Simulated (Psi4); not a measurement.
## P$_{4}$: geometry relaxation (part 1 of 4)

The run: geometry relaxation of P$_{4}$, SMILES p12p3p1p23. Method and program: PBE0/def2-SVPD, RKS (Psi4 1.11).

The geometry comes from this level: PBE0-D4/def2-TZVP.

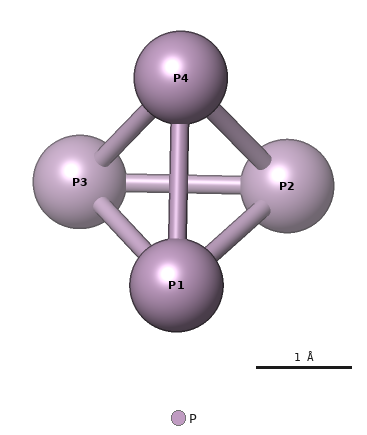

*The starting structure (ball-and-stick view, seen at a tilt; atoms are numbered from 1 in the order of the input).*

## Summary

```csv
quantity,value
outcome,converged
total energy,−1364.540000 hartree
basis functions,96
HOMO,−7.65 eV
LUMO,−0.79 eV
dipole moment,0.00 D
hardware,"1 thread of AMD EPYC (Zen 3), 32 GiB of memory available, shared host"
wall time,14 s
peak memory,0.48 GiB
```

## Input (calc.dat)
```
memory 1600 mb

molecule {
  P     -0.724800    -0.100000     1.119400
  P      1.294900     0.109800     0.315700
  P     -0.185000    -1.091700    -0.749800
  P     -0.385100     1.081900    -0.685200
  symmetry c1
}

set basis def2-SVPD
set reference rks

result, w = opt('pbe0', return_wfn=True)
print_variables()
```

Launched with:
```bash
psi4 calc.dat calc.out -n 1
```

## Log
```
Psi4 1.11 release

gradient() will perform analytic gradient computation.

   => Loading Basis Set <=

    Name: DEF2-SVPD
    Role: ORBITAL
    Keyword: BASIS

         ---------------------------------------------------------
                                   SCF
                              RKS Reference
                        1 Threads,   1525 MiB Core
         ---------------------------------------------------------

  ==> Geometry <==

    Molecular point group: c1
    Full point group: C1

    Geometry (in Angstrom), charge = 0, multiplicity = 1:

       Center              X                  Y                   Z               Mass
    ------------   -----------------  -----------------  -----------------  -----------------
         P           -0.724800000000    -0.100000000000     1.119375000000    30.973761998420
         P            1.294900000000     0.109800000000     0.315675000000    30.973761998420
         P           -0.185000000000    -1.091700000000    -0.749825000000    30.973761998420
         P           -0.385100000000     1.081900000000    -0.685225000000    30.973761998420

  Running in c1 symmetry.

  Rotational constants: A =      0.11413  B =      0.11412  C =      0.11412 [cm^-1]
  Rotational constants: A =   3421.49232  B =   3421.34429  C =   3421.28712 [MHz]
  Nuclear repulsion =  327.132424195368571

  Charge       = 0
  Multiplicity = 1
  Electrons    = 60
  Nalpha       = 30
  Nbeta        = 30

  ==> Algorithm <==

  SCF Algorithm Type is DF.
  DIIS enabled.
  MOM disabled.
  Fractional occupation disabled.
  Guess Type is SAD.
  Energy threshold   = 1.00e-08
  Density threshold  = 1.00e-08
  Integral threshold = 1.00e-12

  ==> Primary Basis <==

  Basis Set: DEF2-SVPD
    Blend: DEF2-SVPD
    Number of shells: 40
    Number of basis functions: 96
    Number of Cartesian functions: 104
    Spherical Harmonics?: true
    Max angular momentum: 2

  ==> DFT Potential <==

   => LibXC <=

    Version 7.1.2

   => Composite Functional: PBE0 <=

    PBE0 Hyb-GGA Exchange-Correlation Functional

    Deriv               =              1
    GGA                 =           TRUE
    Meta                =          FALSE

    Exchange Hybrid     =           TRUE
    MP2 Hybrid          =          FALSE

   => Exchange Functionals <=

    0.7500   Perdew, Burke & Ernzerhof

   => Exact (HF) Exchange <=

    0.2500               HF

   => Correlation Functionals <=

    1.0000   Perdew, Burke & Ernzerhof

   => LibXC Density Thresholds  <==

    XC_HYB_GGA_XC_PBEH:  1.00E-15

   => Molecular Quadrature <=

    Radial Scheme          =       TREUTLER
    Pruning Scheme         =           NONE
    Nuclear Scheme         =       TREUTLER

    Blocking Scheme        =         OCTREE
    BS radius alpha        =              1
    Pruning alpha          =              1
    Radial Points          =             75
    Spherical Points       =            302
    Total Points           =          85200
    Total Blocks           =            728
    Max Points             =            255
    Max Functions          =             93
    Weights Tolerance      =       1.00E-15

   => Loading Basis Set <=

    Name: (DEF2-SVPD AUX)
    Role: JKFIT
    Keyword: DF_BASIS_SCF

  ==> Integral Setup <==

  DFHelper Memory: AOs need 0.039 GiB; user supplied 0.918 GiB.
  SCF_SUBTYPE=INCORE selected. In-core MEM_DF algorithm will be used.
  Using in-core AOs.

  ==> MemDFJK: Density-Fitted J/K Matrices <==

    J tasked:                   Yes
    K tasked:                   Yes
    wK tasked:                   No
    Memory [MiB]:               940
    Algorithm:                 Core
    Schwarz Cutoff:           1E-12
    Mask sparsity (%):       0.9115
    Fitting Condition:        1E-10

   => Auxiliary Basis Set <=

  Basis Set: (DEF2-SVPD AUX)
    Blend: DEF2-UNIVERSAL-JKFIT
    Number of shells: 152
    Number of basis functions: 512
    Number of Cartesian functions: 620
    Spherical Harmonics?: true
    Max angular momentum: 4

  Cached 100.0% of DFT collocation blocks in 0.199 [GiB].

  Minimum eigenvalue in the overlap matrix is 1.4830269317E-03.
  Reciprocal condition number of the overlap matrix is 2.0257599664E-04.
    Using symmetric orthogonalization.

  ==> Pre-Iterations <==

  SCF Guess: Superposition of Atomic Densities via on-the-fly atomic UHF (no occupation information).

   -------------------------
    Irrep   Nso     Nmo
   -------------------------
     A         96      96
   -------------------------
    Total      96      96
   -------------------------

  ==> Iterations <==

                           Total Energy        Delta E     RMS |[F,P]|

   @DF-RKS iter SAD: -1364.67412179550524   -1.36467e+03   0.00000e+00
   @DF-RKS iter   1: -1364.49667613779684    1.77446e-01   2.76914e-03 ADIIS/DIIS
   @DF-RKS iter   2: -1364.49576392433050    9.12213e-04   2.63399e-03 ADIIS/DIIS
   @DF-RKS iter   3: -1364.53873068388111   -4.29668e-02   3.23913e-04 ADIIS/DIIS
   @DF-RKS iter   4: -1364.53935190300717   -6.21219e-04   7.31016e-06 DIIS
   @DF-RKS iter   5: -1364.53935265822520   -7.55218e-07   1.05430e-06 DIIS
   @DF-RKS iter   6: -1364.53935265836958   -1.44382e-10   1.41800e-06 DIIS
   @DF-RKS iter   7: -1364.53935267223096   -1.38614e-08   1.98019e-07 DIIS
   @DF-RKS iter   8: -1364.53935267253109   -3.00133e-10   2.44453e-09 DIIS
  Energy and wave function converged.

  ==> Post-Iterations <==

   Electrons on quadrature grid:
      Ntotal   =   60.0000066976 ; deviation = 6.698e-06

    Orbital Energies [Eh]
    ---------------------

    Doubly Occupied:

       1A    -77.233164     2A    -77.233132     3A    -77.233129
       4A    -77.233127     5A     -6.642887     6A     -6.642754
       7A     -6.642751     8A     -6.642750     9A     -4.782529
      10A     -4.781994    11A     -4.781991    12A     -4.781988
      13A     -4.780540    14A     -4.780539    15A     -4.780503
      16A     -4.780499    17A     -4.780498    18A     -4.780368
      19A     -4.780367    20A     -4.780365    21A     -0.848414
      22A     -0.561763    23A     -0.561753    24A     -0.561749
      25A     -0.367212    26A     -0.311955    27A     -0.311946
      28A     -0.311941    29A     -0.282643    30A     -0.282640

    Virtual:

      31A     -0.025404    32A     -0.025400    33A     -0.025392
      34A     -0.017593    35A     -0.017583    36A     -0.017578
      37A      0.070325    38A      0.089892    39A      0.108871
      40A      0.108873    41A      0.108874    42A      0.145245
      43A      0.145248    44A      0.145250    45A      0.160940
      46A      0.160941    47A      0.193864    48A      0.193870
      49A      0.193874    50A      0.267291    51A      0.267292
      52A      0.269316    53A      0.269318    54A      0.269322
      55A      0.290345    56A      0.290349    57A      0.290353
      58A      0.301153    59A      0.301155    60A      0.301159
      61A      0.512891    62A      0.592589    63A      0.592592
      64A      0.595672    65A      0.600554    66A      0.600573
      67A      0.600584    68A      0.620662    69A      0.620666
      70A      0.620668    71A      0.706307    72A      0.706318
      73A      0.706323    74A      0.780077    75A      0.780078
      76A      0.796052    77A      0.796061    78A      0.796066
      79A      0.801502    80A      0.801505    81A      0.801514
      82A      0.850510    83A      0.850515    84A      0.850519
      85A      0.882854    86A      0.882862    87A      0.882873
      88A      0.889508    89A      0.889509    90A      1.120347
      91A      1.120358    92A      1.120377    93A      1.256658
      94A      1.372662    95A      1.372665    96A      1.372670

    Final Occupation by Irrep:
              A
    DOCC [    30 ]
    NA   [    30 ]
    NB   [    30 ]

  @DF-RKS Final Energy: -1364.53935267253109

   => Energetics <=

    Nuclear Repulsion Energy =            327.1324241953685714
    One-Electron Energy =               -2539.3354307095223703
    Two-Electron Energy =                 917.5369371000451792
    DFT Exchange-Correlation Energy =     -69.8732832584222621
    Empirical Dispersion Energy =           0.0000000000000000
    VV10 Nonlocal Energy =                  0.0000000000000000
    Total Energy =                      -1364.5393526725310949

Computation Completed

Properties will be evaluated at   0.000000,   0.000000,   0.000000 [a0]

Properties computed using the SCF density matrix

 Multipole Moments:

 ------------------------------------------------------------------------------------
     Multipole            Electronic (a.u.)      Nuclear  (a.u.)        Total (a.u.)
 ------------------------------------------------------------------------------------

 L = 1.  Multiply by 2.5417464519 to convert [e a0] to [Debye]
 Dipole X            :         -0.0000041           -0.0000000           -0.0000041
 Dipole Y            :         -0.0000055           -0.0000000           -0.0000055
 Dipole Z            :         -0.0000028            0.0000000           -0.0000028
 Magnitude           :                                                    0.0000074

 ------------------------------------------------------------------------------------

	total time  =          3 seconds =       0.05 minutes

         ------------------------------------------------------------
                                   SCF GRAD
         ------------------------------------------------------------

  ==> Geometry <==

    Molecular point group: c1
    Full point group: C1

    Geometry (in Angstrom), charge = 0, multiplicity = 1:

       Center              X                  Y                   Z               Mass
    ------------   -----------------  -----------------  -----------------  -----------------
         P           -0.724800000000    -0.100000000000     1.119375000000    30.973761998420
         P            1.294900000000     0.109800000000     0.315675000000    30.973761998420
         P           -0.185000000000    -1.091700000000    -0.749825000000    30.973761998420
         P           -0.385100000000     1.081900000000    -0.685225000000    30.973761998420

  Nuclear repulsion =  327.132424195368571

  ==> Basis Set <==

  Basis Set: DEF2-SVPD
    Blend: DEF2-SVPD
    Number of shells: 40
    Number of basis functions: 96
    Number of Cartesian functions: 104
    Spherical Harmonics?: true
    Max angular momentum: 2

  ==> DFJKGrad: Density-Fitted SCF Gradients <==

    Gradient:                    1
    J tasked:                  Yes
    K tasked:                  Yes
    wK tasked:                  No
    Integrals threads:           1
    Memory [MiB]:             1144
    Schwarz Cutoff:          1E-12
    Fitting Condition:       1E-10

   => Auxiliary Basis Set <=

  Basis Set: (DEF2-SVPD AUX)
    Blend: DEF2-UNIVERSAL-JKFIT
    Number of shells: 152
    Number of basis functions: 512
    Number of Cartesian functions: 620
    Spherical Harmonics?: true
    Max angular momentum: 4

   => Molecular Quadrature <=

    Radial Scheme          =       TREUTLER
    Pruning Scheme         =           NONE
    Nuclear Scheme         =       TREUTLER

    Blocking Scheme        =         OCTREE
    BS radius alpha        =              1
    Pruning alpha          =              1
    Radial Points          =             75
    Spherical Points       =            302
    Total Points           =          85200
    Total Blocks           =            728
    Max Points             =            255
    Max Functions          =             93
    Weights Tolerance      =       1.00E-15

  -Total Gradient:
     Atom            X                  Y                   Z
    ------   -----------------  -----------------  -----------------
       1        0.006880918227     0.000930904558    -0.010651723328
       2       -0.012282463105    -0.001100016336    -0.003014183535
       3        0.001817942157     0.010358855254     0.007156882176
       4        0.003613275888    -0.010241334365     0.006497962003

	total time  =          1 seconds =       0.02 minutes

    			-----------------------------------------

    			 OPTKING 3.0: for geometry optimizations

    			        with contributions from

    			-----------------------------------------

	                            ===> Fragment 1 <==

	 Z (Atomic Numbers)          Masses                          Geom
	      15.000000            30.973762         -1.36967350 -0.18897261  2.11531218
	      15.000000            30.973762          2.44700636  0.20749193  0.59653929
	      15.000000            30.973762         -0.34959933 -2.06301401 -1.41696389
	      15.000000            30.973762         -0.72773353  2.04449470 -1.29488758

	 - Coordinate -           - BOHR/RAD -       - ANG/DEG -
	 R(1,2)           =         4.126851           2.183836
	 R(1,3)           =         4.126688           2.183749
	 R(1,4)           =         4.126733           2.183773
	 R(2,3)           =         4.126790           2.183803
	 R(2,4)           =         4.126869           2.183845
	 R(3,4)           =         4.126683           2.183747
	 B(1,2,3)         =         1.047161          59.997880
	 B(1,2,4)         =         1.047162          59.997963
	 B(1,3,2)         =         1.047229          60.001795
	 B(1,3,4)         =         1.047211          60.000756
	 B(1,4,2)         =         1.047212          60.000803
	 B(1,4,3)         =         1.047192          59.999681
	 B(2,1,3)         =         1.047203          60.000325
	 B(2,1,4)         =         1.047219          60.001234
	 B(2,3,4)         =         1.047235          60.002122
	 B(2,4,3)         =         1.047201          60.000221
	 B(3,1,4)         =         1.047190          59.999562
	 B(3,2,4)         =         1.047157          59.997657
	 D(1,2,3,4)       =         1.230948          70.528106
	 D(1,2,4,3)       =        -1.230945         -70.527971
	 D(1,3,2,4)       =        -1.230948         -70.528106
	 D(1,3,4,2)       =         1.230977          70.529803
	 D(1,4,2,3)       =         1.230945          70.527971
	 D(1,4,3,2)       =        -1.230977         -70.529803
	 D(2,1,3,4)       =        -1.230987         -70.530337
	 D(2,1,4,3)       =         1.230961          70.528852
	 D(2,3,1,4)       =         1.230987          70.530337
	 D(2,4,1,3)       =        -1.230961         -70.528852
	 D(3,1,2,4)       =         1.230939          70.527607
	 D(3,2,1,4)       =        -1.230939         -70.527607
```
